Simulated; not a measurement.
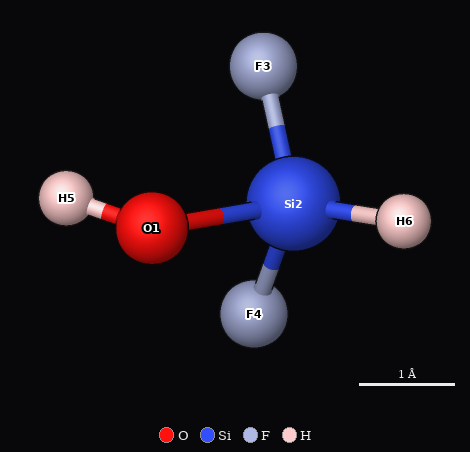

**Figure 1.** The structure as given in the input (ball-and-stick view, seen at a tilt; atoms are numbered from 1 in the order of the input). Bond lengths as drawn: F–Si 1.57 to 1.58 Å, H–O 1.00 Å, H–Si 1.46 Å and O–Si 1.88 Å.

# Single-point calculation of SiH$_{2}$OF$_{2}$ (charge +1)

System: SiH$_{2}$OF$_{2}$, charge +1, multiplicity 2.
Method: HF/def2-TZVP, UHF.

The geometry was optimised with PBE0/def2-SVP.

Input:
```yaml
crystal:
  periodic: [false, false, false]
  atoms:
    - {symbol: O, position_ang: [-0.104538, 1.174184, -0.545990]}
    - {symbol: Si, position_ang: [0.168419, -0.406947, 0.434492]}
    - {symbol: F, position_ang: [0.764338, -1.320813, -0.700266]}
    - {symbol: F, position_ang: [-1.371516, -0.622437, 0.702223]}
    - {symbol: H, position_ang: [-0.447116, 1.137403, -1.480453]}
    - {symbol: H, position_ang: [1.032513, -0.025289, 1.543894]}
basis:
  gaussian:
    orbitals: def2-TZVP
hamiltonian:
  xc: hf
total_charge: 1
magnetization:
  spin_polarized: true
  initial_magnetization: 1
```

Run on 1 thread of Arm Neoverse V2, 24 GiB of memory available, shared host.

Launch command:
```bash
dft run molecule.yaml --threads 1 --pin off --max-ram 3480MiB --events-out events.jsonl --progress --plain --runs-dir runs
```

The program's output:
```
Functional definition: HF
  name "HF"
  exchange = exact_x
  correlation = 0
972 factors; their error is unknown
mean field evaluation 1: about -15326.5104 eV, gradient 5.3e1 eV
mean field evaluation 2: about -15331.3639 eV, gradient 4.7e1 eV
mean field evaluation 4: about -15339.6996 eV, gradient 5.3e0 eV
mean field evaluation 8: about -15340.5681 eV, gradient 1.1e0 eV
mean field evaluation 16: about -15340.8634 eV, gradient 5.7e-1 eV
mean field evaluation 32: about -15341.0464 eV, gradient 9.8e-1 eV
mean field evaluation 64: about -15339.9535 eV, gradient 4.4e-1 eV
mean field evaluation 96: about -15326.5126 eV, gradient 5.3e1 eV
mean field -15341.13395421 eV, -563.7762742230 hartree, gradient 3.3e-5 eV, S^2 0.757605; 2 other end points of the search recorded, 0 dependent functions left out
reference -15341.13395421 eV, -563.7762742230 hartree; 21, 20 occupied and 121, 122 virtual orbitals, 972 factors
Total energy: -15341.13395421 eV, -563.7762742230 hartree
```

Results in brief:

| quantity | value |
| --- | --- |
| outcome | converged |
| total energy | −563.776274 hartree |
| basis functions | 142 |
| ⟨S²⟩ | 0.758 |
| SCF solution under orbital rotations | stable |
| wall time | 9 s |
| peak memory | 0.39 GiB |
